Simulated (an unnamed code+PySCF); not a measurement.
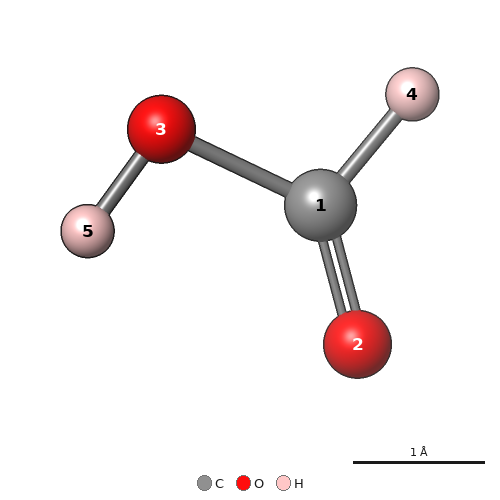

The picture comes from a calculation with the unnamed code+PySCF.

Orthographic view. Distant atoms are faded towards the background colour. Geometry: a fixed input geometry, not necessarily a minimum.

Give the geometry as a Z-matrix, atoms in numerical order, with these reference atoms: 2 to 1; 3 to 1, 2; 4 to 1, 2, 3; 5 to 3, 1, 2.

```
C  
O    1   1.106
O    1   1.370   2   130.4
H    1   1.111   2   124.9   3   179.9
H    3   0.968   1   100.7   2    -2.0
```
